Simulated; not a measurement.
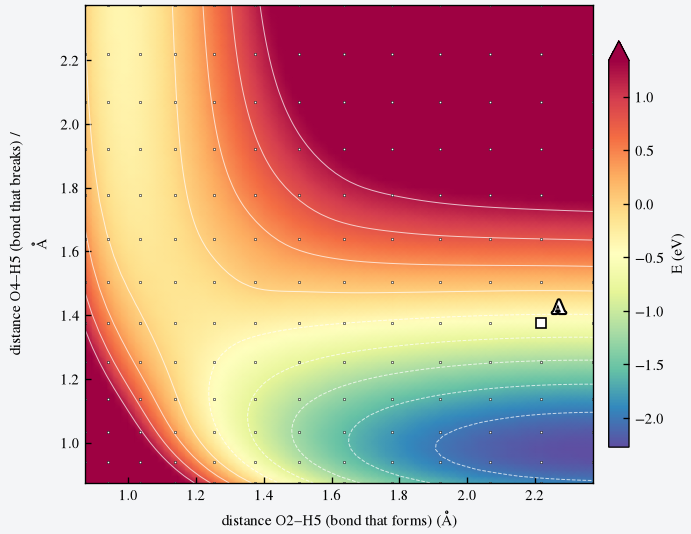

The reacting system CH₄BFO₂ (fragments CH₄BFO₂ where the first distance is long, BFO + CH₄O where the second is long). First axis: distance O2–H5 (bond that forms). Second axis: distance O4–H5 (bond that breaks). Relaxed at each point: all other coordinates. The scan uses a 13 × 13 grid. Points are written as (first, second). Energies: eV, counted from a guessed transition structure relaxed with its forming and breaking bonds held. The reference is spin-restricted, so regions where a bond is pulled apart into radicals lie too high. Computed with an electronic-structure code, RKS PBE-D4/def2-SVP.

Drawn: a smooth colour map with a few white contour lines, dots at the grid points, one colour for all values above the top of the scale, the point A. Between grid points the surface is interpolated.

Q: Is A at rest? If not, where is it pushed?

A: A, at (2.218 Å, 1.375 Å), is not a stationary point. The computed force is 0.077 eV for each Å towards larger values of the first coordinate and 5.5 eV for each Å towards smaller values of the second coordinate.

The run behind this (9 atoms in its input) took 21 min of wall time on one thread of Intel Xeon 6975P-C (Granite Rapids). The command was `dft run input.yaml --threads 1 --pin off --max-ram 2560MiB --backend cpu --events-out ev --progress --plain --runs-dir out`. The host was shared, and the program was a development build.
